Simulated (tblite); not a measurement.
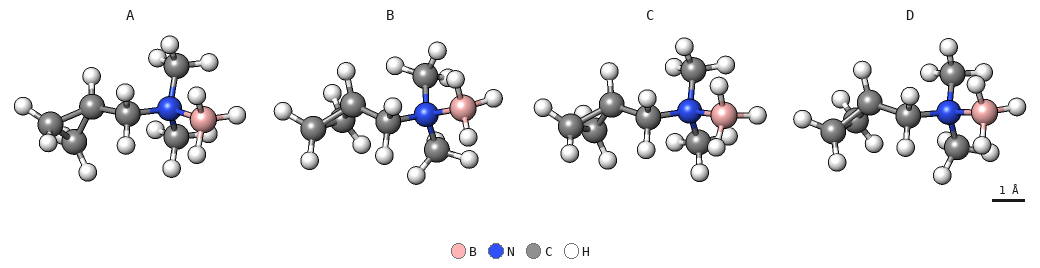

4 geometries from one relaxation of C$_{6}$H$_{16}$BN, in shuffled order. Style: ball-and-stick. Shown at a tilt.

Level of theory: GFN2-xTB geometry optimisation, gas phase in tblite 0.8.0. 

Q: Put them in the order of the run, from the start to the converged end.

A: B, D, C, A. They are steps 0, 29, 68, 138, at +122.5 kJ/mol, +19.0 kJ/mol, +5.59 kJ/mol relative to the last. After 138 geometry steps the energy has fallen by 122.5 kJ/mol. The atom that moves furthest after the best rigid fit is an H atom (1.41 Å). By element the largest moves are H 1.41 Å, C 0.78 Å, B 0.42 Å, N 0.22 Å. Some distances before and after: B–N 1.535 → 1.653 Å, C–H 1.144 → 1.088 Å, C–H 1.119 → 1.084 Å, C–C 1.477 → 1.512 Å. Among the angles between lasting bonds that change: C–C–H 110.5° → 118.6°, H–B–H 105.4° → 112.5°, H–C–H 120.5° → 113.6°. Groups turn about C–N by about 50°, C–N by about 35°, C–N by about 35°. The run took 3.1 s on 1 thread of Intel(R) Xeon(R) Processor @ 2.50GHz, with other jobs on the host.
